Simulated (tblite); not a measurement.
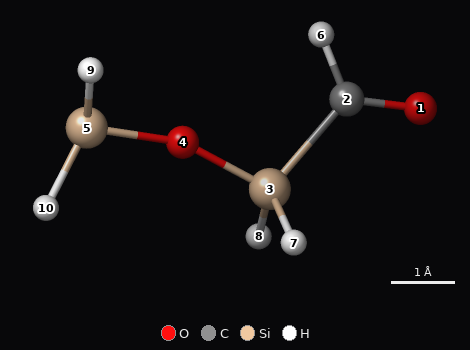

**Figure 1.** The structure (ball-and-stick view, seen at a tilt; atoms are numbered from 1 in the order of the input).

Frequency calculation of CH5O2Si2

System: CH5O2Si2, multiplicity 2, SMILES O=C[SiH2]O[SiH2].
Method: GFN2-xTB harmonic vibrations, gas phase (tblite 0.8.0).

It belongs to a series of runs on one base structure; here: H removed from Si.

Input file:
```
{"job": {"kind": "ir", "xc": "GFN2-xTB", "basis": "xTB"}, "charge": 0, "multiplicity": 2}
O     -3.096402    -0.498803     0.500334
C     -1.928945    -0.263463     0.702359
Si    -0.551755    -0.506528    -0.596710
O      0.777497     0.029512     0.158224
Si     2.300592     0.538984     0.398425
H     -1.620979     0.113853     1.704188
H     -0.799939     0.298909    -1.791591
H     -0.352949    -1.917971    -0.916097
H      2.197245     1.891377     0.918196
H      3.084518     0.318785    -0.805540
```

The first line tells a small driver script what to run in tblite; the rest is the geometry in Å.

Machine: 1 CPU thread, shared host.

Run as:
```bash
OMP_NUM_THREADS=1 python <driver script> task.json out
```

Output:
```
mode    cm-1     km/mol
  1      46.0      0.46
  2      62.1      2.21
  3      82.2      2.95
  4     114.1     13.83
  5     164.7     13.00
  6     327.6      3.00
  7     432.7     41.30
  8     532.4    123.52
  9     560.4     30.56
 10     574.5     14.87
 11     587.3     40.46
 12     692.5    127.29
 13     707.1    159.89
 14     733.4     78.81
 15     755.0     59.36
 16     785.5    206.95
 17    1035.0     59.92
 18    1354.8     30.25
 19    1704.1   1208.27
 20    2247.6    368.17
 21    2278.8    183.38
 22    2325.3    244.13
 23    2334.8    367.48
 24    2670.0    139.17
```

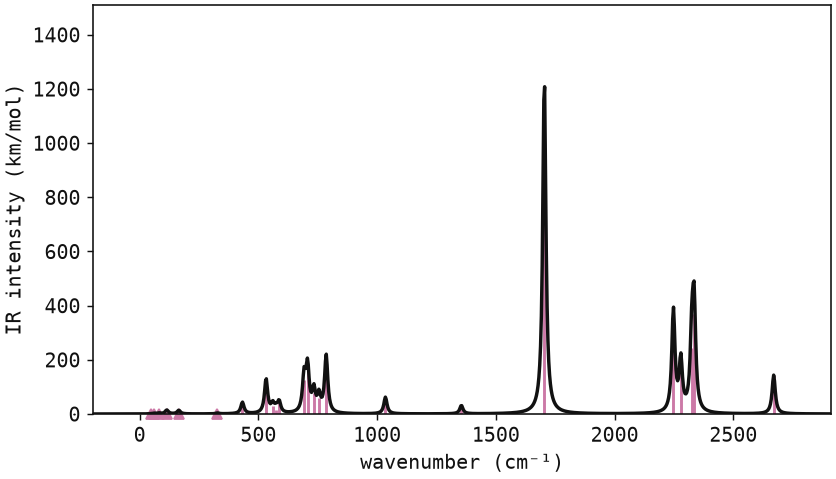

**Figure 2.** Harmonic infrared spectrum, unscaled: sticks (degenerate modes added up, dark ones marked on the axis) with a Lorentzian envelope of 16 cm⁻¹ full width, scaled to the tallest stick. 24 modes from 46 to 2670 cm⁻¹, none imaginary. The strongest line is at 1704 cm⁻¹ (1208 km/mol).

Key numbers:

- outcome: converged
- total energy: −443.0788 eV
- zero-point energy: 33.0350 kcal/mol
- peak memory: 0.18 GiB

Cost: the GFN2-xTB harmonic vibrations run behind this (10 atoms in its input) took 0.2 s (wall time) on one thread of Arm Neoverse V2. The machine was shared with other jobs, which can slow a run.
